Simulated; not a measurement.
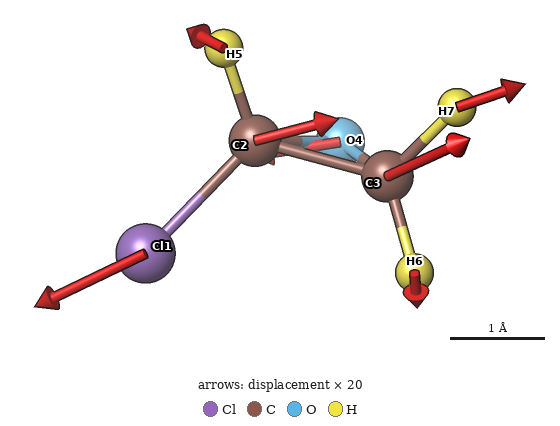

A relaxation of C$_{2}$H$_{3}$ClO (coarse preliminary run). The starting structure is drawn; red arrows show the displacements, 20 times their true length. The two geometries are superimposed by the best rigid fit.

The picture is a ball-and-stick view, seen face on.

The start comes from a force field.

Computed with RKS PBE-D4/def2-SVP. Set-up: force threshold 0.03 eV/Å; at most 200 steps.

### What did the optimiser do to the structure, and how much energy did it gain?

The energy falls by 5.15 kcal/mol in 5 accepted moves (6 points after the start). The largest force component goes from 2.3 to 0.01 eV/Å. The line search rejected the trial step at point 3 of the run, counted from 0. The largest move after the best rigid fit is that of Cl1, 0.070 Å. By element the largest moves are Cl 0.070 Å, C 0.067 Å, O 0.049 Å, H 0.040 Å. Among the contacts that change: Cl1–C2 1.686 → 1.785 Å, C3–O4 1.381 → 1.445 Å, C2–O4 1.443 → 1.392 Å, C3–H7 1.136 → 1.106 Å. Bond angles that change, for instance: O4–C3–H6 120.9° → 115.4°, H6–C3–H7 111.6° → 116.4°, C3–C2–O4 56.6° → 60.6°. The run took about 17 core-seconds on a shared host.
